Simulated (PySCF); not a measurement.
# Two runs on C$_{3}$H$_{7}$B

System: C$_{3}$H$_{7}$B.
Method of the first run: TDA mPW1PW91/def2-TZVPP, vertical, gas phase, core orbitals frozen in the response (PySCF 2.14.0).

The geometry comes from this level: GFN2-xTB. Text and figures count atoms from 1; the logs count them from 0 in places.

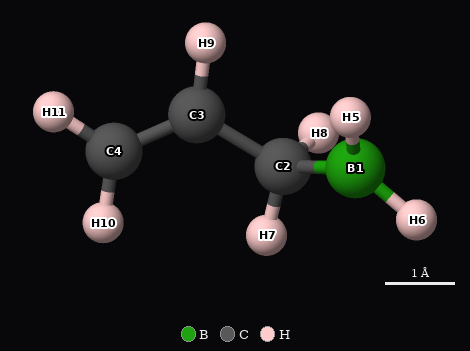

Figure 1. The structure (ball-and-stick view, seen at a tilt; atoms are numbered from 1 in the order of the input).

**The input, the first run**
```
{"job": {"kind": "uv", "xc": "mPW1PW91", "basis": "def2-TZVPP", "nstates": 12, "ntriplets": 0, "tda": true}, "charge": 0, "multiplicity": 1}
B     -1.731746     0.504217     0.255572
C     -0.563355    -0.307840    -0.410736
C      0.717045    -0.363467     0.357285
C      1.873449     0.097531    -0.081718
H     -1.692278     0.802789     1.384784
H     -2.668537     0.778349    -0.387933
H     -0.366540     0.026842    -1.432380
H     -0.952519    -1.330753    -0.507835
H      0.647043    -0.801685     1.344606
H      1.971887     0.542274    -1.059303
H      2.770975     0.054414     0.511695
```

The first line tells a small driver script what to run in PySCF; the rest is the geometry in Å.

Launched with:
```bash
OMP_NUM_THREADS=1 python <driver script> task.json out
```

Hardware: 1 CPU thread, shared host.

**Output (the first run)**
```
coarse grid: 8688 points
cycle   1  E = -143.3174091636  dE =  2.008e-01  |g| = 3.664e-01  |ddm| = 2.276e+00
cycle   2  E = -143.3174742787  dE = -6.512e-05  |g| = 3.730e-01  |ddm| = 5.819e-01
cycle   3  E = -143.3541784744  dE = -3.670e-02  |g| = 2.423e-02  |ddm| = 3.187e-01
cycle   4  E = -143.3543162571  dE = -1.378e-04  |g| = 1.093e-02  |ddm| = 2.820e-02
cycle   5  E = -143.3543466750  dE = -3.042e-05  |g| = 3.760e-03  |ddm| = 9.412e-03
cycle   6  E = -143.3543496536  dE = -2.979e-06  |g| = 1.374e-03  |ddm| = 2.852e-03
final grid: 82440 points
cycle   7  E = -143.3448373267  dE = -5.321e-05  |g| = 4.895e-03  |ddm| = 8.073e-02
cycle   8  E = -143.3448355817  dE =  1.745e-06  |g| = 5.491e-03  |ddm| = 8.146e-03
cycle   9  E = -143.3448429184  dE = -7.337e-06  |g| = 9.524e-04  |ddm| = 3.767e-03
cycle  10  E = -143.3448431316  dE = -2.133e-07  |g| = 3.086e-04  |ddm| = 7.683e-04
cycle  11  E = -143.3448431560  dE = -2.433e-08  |g| = 5.471e-05  |ddm| = 2.376e-04
cycle  12  E = -143.3448431568  dE = -8.029e-10  |g| = 8.420e-06  |ddm| = 4.767e-05
converged SCF energy = -143.3448431568

Static polarisability (au): isotropic 50.515, principal 40.138 45.580 65.828

Singlet excitations
state   eV       nm        f      main configurations
  1   4.6102    268.9   0.00048   H->L 0.98
  2   6.0061    206.4   0.00054   H-1->L 0.88
  3   6.6158    187.4   0.00221   H-2->L 0.89
  4   7.4008    167.5   0.01293   H-3->L 0.79
  5   7.4215    167.1   0.04682   H->L+2 0.78, H->L+1 0.09, H-3->L 0.09
  6   7.7490    160.0   0.43141   H->L+1 0.68, H->L+2 0.09
  7   7.9995    155.0   0.04511   H->L+3 0.83
  8   8.1009    153.0   0.00625   H-1->L+1 0.77
  9   8.4810    146.2   0.03040   H->L+5 0.64, H->L+4 0.24
 10   8.5060    145.8   0.09100   H-4->L 0.80
 11   8.8475    140.1   0.04775   H->L+4 0.71, H->L+5 0.25
 12   8.9888    137.9   0.03301   H-2->L+1 0.74
```

For the second run the input was changed thus:
```diff
-"basis": "def2-TZVPP"
-"nstates": 12
+"basis": "def2-SVPD"
+"nstates": 1
```

Predict how the results change.

The total energy of the second run is 95.0 kcal/mol higher, which measures the change of basis and not a stability. The lowest excitation goes from 4.61 to 4.65 eV. The number of SCF iterations is the same. The basis functions go from 222 to 136.

**Output (the second run)**
```
coarse grid: 8688 points
cycle   1  E = -143.1389333341  dE =  1.776e-01  |g| = 3.262e-01  |ddm| = 4.540e+00
cycle   2  E = -143.1405442138  dE = -1.611e-03  |g| = 3.266e-01  |ddm| = 1.103e+00
cycle   3  E = -143.1700776063  dE = -2.953e-02  |g| = 2.006e-02  |ddm| = 4.653e-01
cycle   4  E = -143.1701863592  dE = -1.088e-04  |g| = 7.574e-03  |ddm| = 6.070e-02
cycle   5  E = -143.1702045121  dE = -1.815e-05  |g| = 1.316e-03  |ddm| = 1.966e-02
cycle   6  E = -143.1702049941  dE = -4.820e-07  |g| = 4.158e-04  |ddm| = 3.656e-03
final grid: 82440 points
cycle   7  E = -143.1934834871  dE = -2.529e-05  |g| = 4.241e-03  |ddm| = 1.434e-01
cycle   8  E = -143.1934829151  dE =  5.720e-07  |g| = 4.563e-03  |ddm| = 1.432e-02
cycle   9  E = -143.1934886309  dE = -5.716e-06  |g| = 6.931e-04  |ddm| = 6.524e-03
cycle  10  E = -143.1934887490  dE = -1.181e-07  |g| = 1.722e-04  |ddm| = 1.040e-03
cycle  11  E = -143.1934887564  dE = -7.418e-09  |g| = 4.655e-05  |ddm| = 3.745e-04
cycle  12  E = -143.1934887570  dE = -6.386e-10  |g| = 6.190e-06  |ddm| = 1.166e-04
converged SCF energy = -143.1934887570

Static polarisability (au): isotropic 51.633, principal 42.142 46.677 66.080

Singlet excitations
state   eV       nm        f      main configurations
  1   4.6546    266.4   0.00034   H->L 0.98
```

**The two runs side by side**

| quantity | the first run | the second run |
| --- | --- | --- |
| outcome | converged | converged |
| total energy (hartree) | −143.344843 | −143.193489 |
| HOMO (eV) | −7.26 | −7.29 |
| LUMO (eV) | −1.41 | −1.38 |
| dipole moment (D) | 0.49 | 0.49 |
| lowest excitation (eV) | 4.61 | 4.65 |
| SCF iterations | 12 | 12 |
| strongest computed line (eV) | 7.75 | – |
| basis functions | 222 | 136 |
| wall time (shared host) | 14 s | 6.1 s |

Hardware used for the timed runs behind this: one thread of Intel Xeon Platinum 8488C. The machines were shared with other jobs.
